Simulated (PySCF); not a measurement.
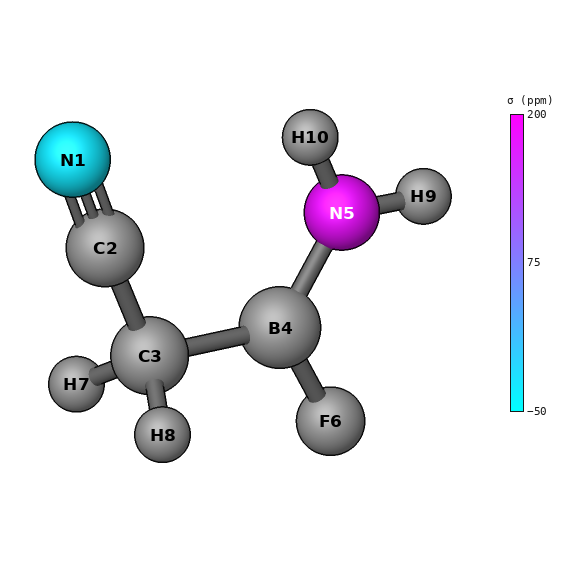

Atoms are coloured by their isotropic NMR shieldings (N only, the others grey). The geometry was computed by an optimisation with GFN2-xTB. No frequency run is at hand to confirm it as a minimum. Properties computed with GIAO PBE0/pcSseg-1 NMR shielding, non-relativistic, gas phase (PySCF 2.14.0).

Give the isotropic NMR shieldings of the N atoms atom by atom.

| atom | σ (ppm) |
| --- | --- |
| N1 | −27.6 |
| N5 | 180.8 |

The geometry is semi-empirical. Around B such bond lengths and angles can be off by a tenth of an ångström or more and by several degrees, and values that hang on the shape move with them.

The PBE0/pcSseg-1 NMR shielding run behind this (10 atoms in its input) needed 17 s of wall time on one thread of Arm Neoverse N1, with a peak memory of 0.53 GiB. The host was shared, so the time is rough.
